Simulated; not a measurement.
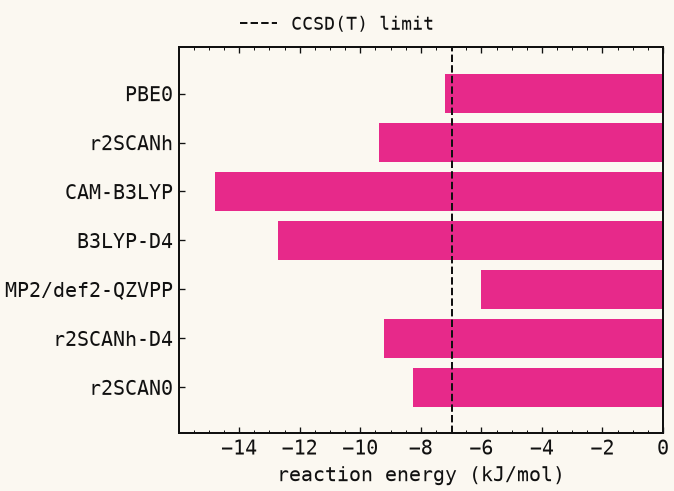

Electronic reaction energy of CH₇SbSi ([SiH3][CH2][SbH2]) + SiNH₅ (N[SiH3]) → SiSbNH₆ ([SiH3][NH][SbH2]) + CH₆Si (C[SiH3]) (SMILES in brackets) at several levels (functionals in def2-TZVPP unless a basis is named), isolated molecules at PBE0-D4 triple-zeta geometries, minima by their frequencies, no zero-point or thermal terms. The line is frozen-core CCSD(T) at the basis limit (MP2 extrapolated from triple and quadruple zeta, plus CCSD(T) less MP2 in a smaller set). No dispersion term is added to PBE0, r2SCANh, CAM-B3LYP and r2SCAN0. The distance of MP2/def2-QZVPP to the limit includes basis error. Core potentials past Kr.

**Which level comes closest to the line (CCSD(T) limit), and which misses most?**

Closest PBE0 (−7.2 kJ/mol), against −7.0 kJ/mol; farthest CAM-B3LYP (−14.8 kJ/mol).

**Give the values.**

```tsv
level	kJ/mol	less CCSD(T) limit
PBE0	−7.2	−0.2
r2SCANh	−9.4	−2.4
CAM-B3LYP	−14.8	−7.8
B3LYP-D4	−12.7	−5.8
MP2/def2-QZVPP	−6.0	1.0
r2SCANh-D4	−9.2	−2.3
r2SCAN0	−8.2	−1.3
CCSD(T) limit	−7.0	0.0
```

Note: outer-core shells are correlated without core-valence functions, which makes the correlated values less sure; spin-orbit coupling is left out, and with Sb it can shift these values.
